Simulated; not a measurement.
```
CELL_PARAMETERS angstrom
5.65300 0.00000 0.00000
0.00000 5.65300 0.00000
0.00000 0.00000 5.65300
ATOMIC_POSITIONS crystal
Ca 0.00000 0.00000 0.00000
Bi 0.50000 0.50000 0.50000
Cl 0.00000 0.50000 0.50000
Cl 0.50000 0.00000 0.50000
Cl 0.50000 0.50000 0.00000
```

Space group Pm-3m; started from the cubic perovskite_221 prototype, which need not be the ambient phase.

All numbers below come from DFT PBE, scalar-relativistic, plane waves, PAW.

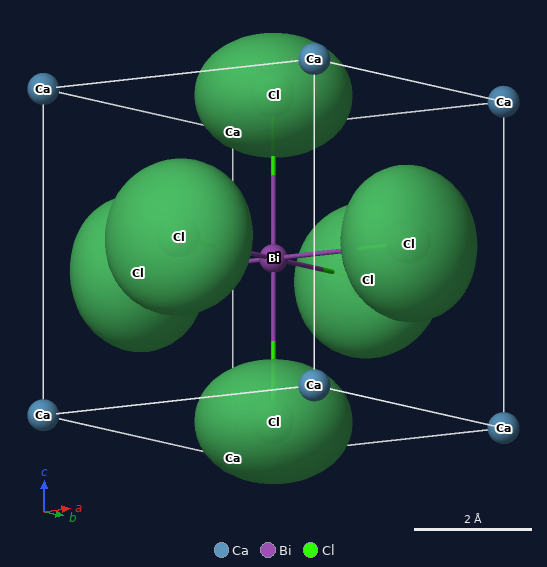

CaBiCl₃. Isosurface of the ELF at 0.65 (green), seen at an oblique angle. Only the valence region is drawn (cores and ρ < 0.01 e/Å³ removed). Sticks mark near contacts.

In a PAW calculation such maps are meaningful between the atoms, not at the nuclei.

Q: What do the ELF domains correspond to?

A: The surface consists of three regions wrapped around Cl (the valence shell of each), counted in one cell of 5 atoms. Regions shared between cells count once.

Values along some short contacts:
Bi–Cl (2.83 Å): the ELF peaks at about 0.85 in the valence shell of Cl, 0.8 Å from its nucleus, and drops to about 0.25 between the two atoms. Ca–Cl (4.00 Å): the ELF is about 0.10 at the midpoint: no shared electron pair shows on this line.

The PBE cell relaxation behind this (5 atoms in its input) took 51 s (wall time) on one thread of Arm Neoverse V1, with a peak memory of 0.49 GiB. Launch command: `dft run input.yaml --threads 1 --pin off --max-ram 2560MiB --backend cpu --events-out ev --progress --plain --runs-dir out`. The host was shared, and the program was a development build.
